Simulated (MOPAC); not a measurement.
## Geometry relaxation, with input and output: GeH₃O₃ (part 1 of 2)

- system: GeH₃O₃, multiplicity 2, SMILES [OH][Ge]([OH])[OH]
- method: AM1, unrestricted (MOPAC 23.2.5)

The atoms were displaced at random from an optimised geometry.

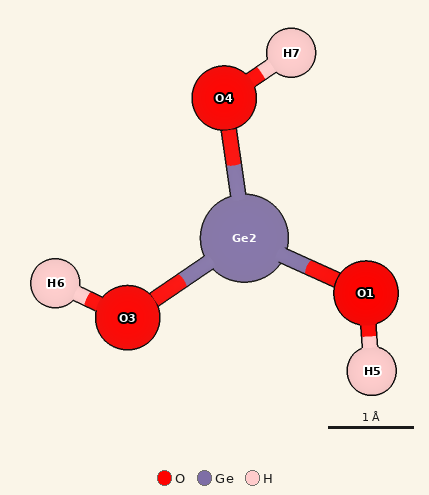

**Figure 1.** The structure as given in the input (ball-and-stick view, seen on its broad side; atoms are numbered from 1 in the order of the input). Sticks mark near contacts. Bond lengths as drawn: Ge–O 1.77 to 1.79 Å and H–O 0.93 to 0.97 Å.

The input (geh3o3.mop):
```
AM1 CHARGE=0 GNORM=0.01 DISP PRECISE UHF BONDS CYCLES=300 DOUBLET THREADS=1 AUX(PRECISION=6)
GeH3O3 charge 0

O -1.395700 1 0.817100 1 -0.366252 1
Ge 0.306769 1 0.377437 1 -0.184827 1
O 0.595504 1 0.044873 1 1.531502 1
O 0.556843 1 -1.176264 1 -1.046558 1
H -1.667374 1 1.472014 1 0.235774 1
H 1.426989 1 -0.420980 1 1.712647 1
H 0.232291 1 -1.145544 1 -1.954555 1
```

Run on 1 thread of Arm Neoverse V1, 24 GiB of memory available, shared host.

Run as:
```bash
mopac geh3o3.mop
```

The program's output:
```
MOPAC v23.2.5
AM1 CALCULATION RESULTS

 *  AM1        - The AM1 Hamiltonian to be used
 *  DOUBLET    - SPIN STATE DEFINED AS A DOUBLET
 *  UHF        - UNRESTRICTED HARTREE-FOCK CALCULATION
 *
 *
 *
 *                 CHARGE ON SYSTEM = 0
 *
 *
 *
 *  PRECISE    - TIGHTER CRITERIA TO BE USED
 *  THREADS=1  - MULTI-THREADING NOT USED
 *  CYCLES=    - DO A MAXIMUM OF 300 STEPS
 *  GNORM      - EXIT WHEN GRADIENT NORM DROPS BELOW 0.010
 *  AUX        - OUTPUT AUXILIARY INFORMATION
 *  DISP       - PRINT DISPERSION AND HYDROGEN BOND ENERGIES
 *  BONDS      - FINAL BOND-ORDER MATRIX TO BE PRINTED
AM1 CHARGE=0 GNORM=0.01 DISP PRECISE UHF BONDS CYCLES=300 DOUBLET THREADS=1 AUX(PRECISION=6)
 GeH3O3 charge 0

   ATOM   CHEMICAL          X               Y               Z
  NUMBER   SYMBOL      (ANGSTROMS)     (ANGSTROMS)     (ANGSTROMS)

     1       O         -1.39570000  *   0.81710000  *  -0.36625200  *
     2      Ge          0.30676900  *   0.37743700  *  -0.18482700  *
     3       O          0.59550400  *   0.04487300  *   1.53150200  *
     4       O          0.55684300  *  -1.17626400  *  -1.04655800  *
     5       H         -1.66737400  *   1.47201400  *   0.23577400  *
     6       H          1.42698900  *  -0.42098000  *   1.71264700  *
     7       H          0.23229100  *  -1.14554400  *  -1.95455500  *

          CARTESIAN COORDINATES

    NO.       ATOM           X           Y           Z

     1         O         -1.3957      0.8171     -0.3663
     2        Ge          0.3068      0.3774     -0.1848
     3         O          0.5955      0.0449      1.5315
     4         O          0.5568     -1.1763     -1.0466
     5         H         -1.6674      1.4720      0.2358
     6         H          1.4270     -0.4210      1.7126
     7         H          0.2323     -1.1455     -1.9546

           Empirical Formula: H3 O3 Ge  =     7 atoms

      MOLECULAR POINT GROUP   :   C1

 DOUBLET STATE CALCULATION

          UHF CALCULATION, NO. OF ALPHA ELECTRONS =   13
                           NO. OF BETA  ELECTRONS =   12

          Geometry optimization using EF

          DIAGONAL MATRIX USED AS START HESSIAN
```

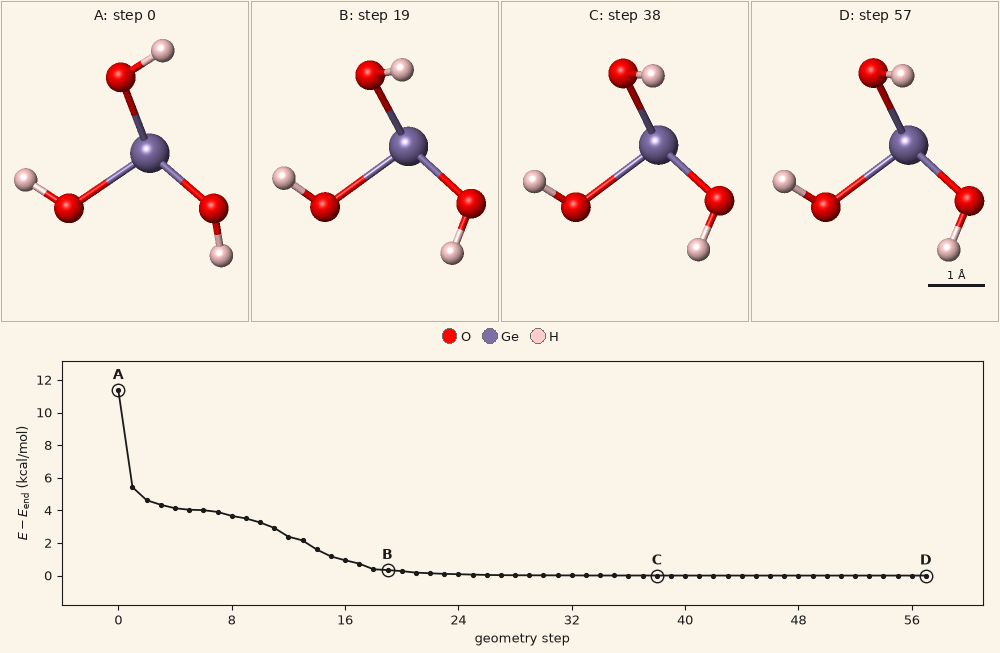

**Figure 2.** Frames of the relaxation (ball-and-stick view, seen at a tilt) above the curves, on which the letters mark them (steps are counted from 0).

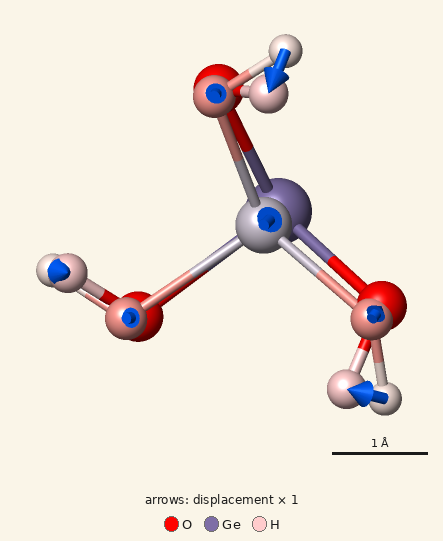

**Figure 3.** Start (faint) and end (solid) with the displacements as blue arrows, at true length (ball-and-stick view, seen at a tilt). The two geometries are laid on each other by the best rigid fit. The largest move after the best rigid fit is that of H7, 0.52 Å. By element the largest moves are H 0.52 Å, Ge 0.41 Å, O 0.25 Å. Among the contacts that change: Ge2–O3 1.772 → 1.851 Å, Ge2–O4 1.794 → 1.851 Å, O1–H5 0.930 → 0.950 Å, O3–H6 0.970 → 0.950 Å. Among the angles that change: O1–Ge2–O3 107.6° → 101.0°, Ge2–O3–H6 114.2° → 107.7°, O1–Ge2–O4 107.5° → 101.0°. After 57 geometry steps the energy has fallen by 11.4 kcal/mol. Largest force component: 2.8 eV/Å at the start, 0.00022 eV/Å at the end. (Atoms are counted from 1 in the order of the input.)

```
 CYCLE:     1 TIME:   0.000 TIME LEFT:  2.00D  GRAD.:   130.696 HEAT: -173.2904
 CYCLE:     2 TIME:   0.008 TIME LEFT:  2.00D  GRAD.:    65.781 HEAT: -179.2412
 CYCLE:     3 TIME:   0.000 TIME LEFT:  2.00D  GRAD.:    42.778 HEAT: -180.0400
 CYCLE:     4 TIME:   0.008 TIME LEFT:  2.00D  GRAD.:    35.232 HEAT: -180.3213
 CYCLE:     5 TIME:   0.000 TIME LEFT:  2.00D  GRAD.:    23.986 HEAT: -180.5325
 CYCLE:     6 TIME:   0.000 TIME LEFT:  2.00D  GRAD.:    25.628 HEAT: -180.6244
 CYCLE:     7 TIME:   0.000 TIME LEFT:  2.00D  GRAD.:    30.080 HEAT: -180.6507
 CYCLE:     8 TIME:   0.008 TIME LEFT:  2.00D  GRAD.:    28.195 HEAT: -180.7597
 CYCLE:     9 TIME:   0.000 TIME LEFT:  2.00D  GRAD.:    11.521 HEAT: -181.0017
 CYCLE:    10 TIME:   0.000 TIME LEFT:  2.00D  GRAD.:     7.684 HEAT: -181.1578
 CYCLE:    11 TIME:   0.000 TIME LEFT:  2.00D  GRAD.:     8.749 HEAT: -181.4039
 CYCLE:    12 TIME:   0.008 TIME LEFT:  2.00D  GRAD.:    10.200 HEAT: -181.7381
 CYCLE:    13 TIME:   0.000 TIME LEFT:  2.00D  GRAD.:    21.071 HEAT: -182.2752
 CYCLE:    14 TIME:   0.000 TIME LEFT:  2.00D  GRAD.:    50.910 HEAT: -182.5081
 CYCLE:    15 TIME:   0.000 TIME LEFT:  2.00D  GRAD.:    21.084 HEAT: -183.0637
 CYCLE:    16 TIME:   0.008 TIME LEFT:  2.00D  GRAD.:     6.452 HEAT: -183.4865
 CYCLE:    17 TIME:   0.000 TIME LEFT:  2.00D  GRAD.:    21.729 HEAT: -183.7250
 CYCLE:    18 TIME:   0.000 TIME LEFT:  2.00D  GRAD.:    16.994 HEAT: -183.9280
 CYCLE:    19 TIME:   0.008 TIME LEFT:  2.00D  GRAD.:    14.335 HEAT: -184.2753
 CYCLE:    20 TIME:   0.000 TIME LEFT:  2.00D  GRAD.:    18.000 HEAT: -184.3262
 CYCLE:    21 TIME:   0.000 TIME LEFT:  2.00D  GRAD.:    18.568 HEAT: -184.3895
 CYCLE:    22 TIME:   0.000 TIME LEFT:  2.00D  GRAD.:     7.484 HEAT: -184.4830
 CYCLE:    23 TIME:   0.008 TIME LEFT:  2.00D  GRAD.:     3.414 HEAT: -184.5210
 CYCLE:    24 TIME:   0.000 TIME LEFT:  2.00D  GRAD.:     3.719 HEAT: -184.5594
 CYCLE:    25 TIME:   0.000 TIME LEFT:  2.00D  GRAD.:     3.127 HEAT: -184.5794
 CYCLE:    26 TIME:   0.000 TIME LEFT:  2.00D  GRAD.:     3.200 HEAT: -184.6041
 CYCLE:    27 TIME:   0.000 TIME LEFT:  2.00D  GRAD.:     3.307 HEAT: -184.6246
 CYCLE:    28 TIME:   0.008 TIME LEFT:  2.00D  GRAD.:     2.229 HEAT: -184.6377
 CYCLE:    29 TIME:   0.000 TIME LEFT:  2.00D  GRAD.:     2.837 HEAT: -184.6437
 CYCLE:    30 TIME:   0.000 TIME LEFT:  2.00D  GRAD.:     1.200 HEAT: -184.6467
 CYCLE:    31 TIME:   0.000 TIME LEFT:  2.00D  GRAD.:     1.238 HEAT: -184.6486
 CYCLE:    32 TIME:   0.008 TIME LEFT:  2.00D  GRAD.:     1.528 HEAT: -184.6513
 CYCLE:    33 TIME:   0.000 TIME LEFT:  2.00D  GRAD.:     1.476 HEAT: -184.6533
 CYCLE:    34 TIME:   0.000 TIME LEFT:  2.00D  GRAD.:     0.605 HEAT: -184.6576
 CYCLE:    35 TIME:   0.000 TIME LEFT:  2.00D  GRAD.:     0.487 HEAT: -184.6587
 CYCLE:    36 TIME:   0.008 TIME LEFT:  2.00D  GRAD.:     0.368 HEAT: -184.6589
 CYCLE:    37 TIME:   0.000 TIME LEFT:  2.00D  GRAD.:     0.398 HEAT: -184.6591
 CYCLE:    38 TIME:   0.000 TIME LEFT:  2.00D  GRAD.:     0.404 HEAT: -184.6592
 CYCLE:    39 TIME:   0.000 TIME LEFT:  2.00D  GRAD.:     0.518 HEAT: -184.6605
 CYCLE:    40 TIME:   0.008 TIME LEFT:  2.00D  GRAD.:     0.404 HEAT: -184.6612
 CYCLE:    41 TIME:   0.000 TIME LEFT:  2.00D  GRAD.:     0.306 HEAT: -184.6620
 CYCLE:    42 TIME:   0.000 TIME LEFT:  2.00D  GRAD.:     0.171 HEAT: -184.6623
 CYCLE:    43 TIME:   0.000 TIME LEFT:  2.00D  GRAD.:     0.082 HEAT: -184.6623
 CYCLE:    44 TIME:   0.000 TIME LEFT:  2.00D  GRAD.:     0.380 HEAT: -184.6623
 CYCLE:    45 TIME:   0.008 TIME LEFT:  2.00D  GRAD.:     0.161 HEAT: -184.6623
 CYCLE:    46 TIME:   0.000 TIME LEFT:  2.00D  GRAD.:     0.065 HEAT: -184.6624
 CYCLE:    47 TIME:   0.000 TIME LEFT:  2.00D  GRAD.:     0.119 HEAT: -184.6624
 CYCLE:    48 TIME:   0.000 TIME LEFT:  2.00D  GRAD.:     0.267 HEAT: -184.6625
 CYCLE:    49 TIME:   0.000 TIME LEFT:  2.00D  GRAD.:     0.098 HEAT: -184.6625
 CYCLE:    50 TIME:   0.008 TIME LEFT:  2.00D  GRAD.:     0.114 HEAT: -184.6625
 CYCLE:    51 TIME:   0.000 TIME LEFT:  2.00D  GRAD.:     0.015 HEAT: -184.6625
 CYCLE:    52 TIME:   0.000 TIME LEFT:  2.00D  GRAD.:     0.018 HEAT: -184.6625
 CYCLE:    53 TIME:   0.000 TIME LEFT:  2.00D  GRAD.:     0.014 HEAT: -184.6625
 CYCLE:    54 TIME:   0.000 TIME LEFT:  2.00D  GRAD.:     0.012 HEAT: -184.6625
 CYCLE:    55 TIME:   0.008 TIME LEFT:  2.00D  GRAD.:     0.012 HEAT: -184.6625
 CYCLE:    56 TIME:   0.000 TIME LEFT:  2.00D  GRAD.:     0.016 HEAT: -184.6625
 CYCLE:    57 TIME:   0.000 TIME LEFT:  2.00D  GRAD.:     0.020 HEAT: -184.6625
 CYCLE:    58 TIME:   0.000 TIME LEFT:  2.00D  GRAD.:     0.008 HEAT: -184.6625

     GRADIENT =  0.00794 IS LESS THAN CUTOFF =  0.01000

 -------------------------------------------------------------------------------
 AM1 CHARGE=0 GNORM=0.01 DISP PRECISE UHF BONDS CYCLES=300 DOUBLET THREADS=1 AUX(PRECISION=6)
 GeH3O3 charge 0

     GEOMETRY OPTIMISED USING EIGENVECTOR FOLLOWING (EF).
     SCF FIELD WAS ACHIEVED

                              AM1 CALCULATION

          FINAL HEAT OF FORMATION =       -184.66249 KCAL/MOL =    -772.62784 KJ/MOL

          TOTAL ENERGY            =     -25080.91403 KCAL/MOL = ELECTRONIC ENERGY + CORE-CORE REPULSION
          ENERGY OF ATOMS         =      24896.25154 KCAL/MOL
                              SUM =       -184.66249 KCAL/MOL
          DISPERSION ENERGY       =          0.00000 KCAL/MOL
                              SUM =       -184.66249 KCAL/MOL = FINAL HEAT OF FORMATION

          TOTAL ENERGY            =      -1087.61137 EV
          ELECTRONIC ENERGY       =      -2535.87913 EV
          CORE-CORE REPULSION     =       1448.26776 EV
          COSMO AREA              =        105.25 SQUARE ANGSTROMS
          COSMO VOLUME            =         92.87 CUBIC ANGSTROMS

          GRADIENT NORM           =          0.00794          =       0.00300 PER ATOM
          IONIZATION POTENTIAL    =         10.540432 EV
          ALPHA SOMO LUMO (EV)    =        -10.540  0.662
          BETA  SOMO LUMO (EV)    =        -12.155 -1.710
          NO. OF ALPHA ELECTRONS  =         13
          NO. OF BETA  ELECTRONS  =         12
          MOLECULAR WEIGHT        =        123.6119         POINT GROUP:  C3

          MOLECULAR DIMENSIONS (Angstroms)

            Atom       Atom       Distance
            H     6    O     1     3.43438
            H     7    H     5     3.18563
            H     5   Ge     2     1.44596

          SCF CALCULATIONS        =         63

          WALL-CLOCK TIME         =      0.125 SECONDS
          COMPUTATION TIME        =      0.117 SECONDS

   ATOM   CHEMICAL          X               Y               Z
  NUMBER   SYMBOL      (ANGSTROMS)     (ANGSTROMS)     (ANGSTROMS)

     1       O         -1.39418050  *   0.79747663  *  -0.39489818  *
     2      Ge          0.42933264  *   0.51009562  *  -0.25346310  *
     3       O          0.57895877  *   0.07581975  *   1.54008484  *
     4       O          0.58388175  *  -1.16145323  *  -1.03438921  *
     5       H         -1.74809657  *   0.84903896  *   0.48569675  *
     6       H          0.88900766  *  -0.82091055  *   1.59578418  *
     7       H         -0.23700642  *  -1.35257263  *  -1.47367964  *

                             CARTESIAN COORDINATES

   1    O       -1.394180503     0.797476627    -0.394898177
   2   Ge        0.429332639     0.510095617    -0.253463100
   3    O        0.578958768     0.075819746     1.540084835
   4    O        0.583881750    -1.161453233    -1.034389208
   5    H       -1.748096571     0.849038962     0.485696752
   6    H        0.889007661    -0.820910549     1.595784181
   7    H       -0.237006420    -1.352572631    -1.473679636

           Empirical Formula: H3 O3 Ge  =     7 atoms

      MOLECULAR POINT GROUP   :   C3

          ALPHA EIGENVALUES
 -36.50997 -34.76129 -34.76106 -17.43175 -17.43137 -16.64324 -14.15929 -13.47608
 -13.47501 -12.87716 -12.24990 -12.24933 -10.54043   0.66162   0.66172   1.30878
   5.65839   5.87969   5.87975
```
